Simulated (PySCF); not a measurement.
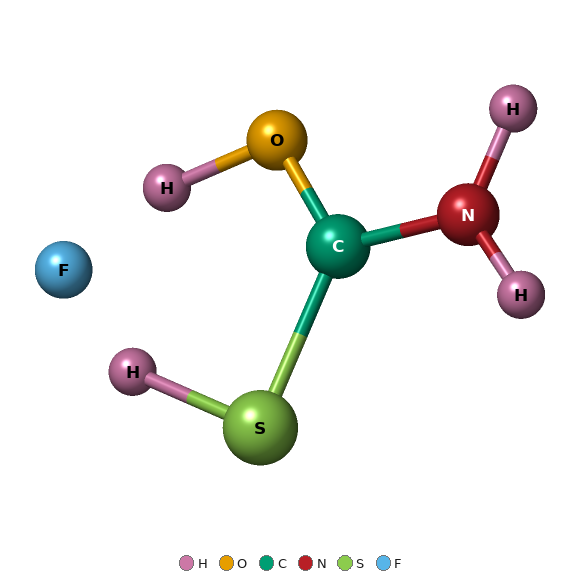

The geometry was computed by a saddle-point search with PBE0-D4/def2-TZVP. Level of theory: RKS PBE-D4/def2-SVP, density fitting (PySCF 2.14.0).

Question: Estimate the dispersion correction.

Answer: −16.7 kJ/mol.

The PBE-D4/def2-SVP run behind this (9 atoms in its input) took 6.2 s of wall time on 4 threads of Arm Neoverse V1. The host was shared with other jobs, which can slow a run.
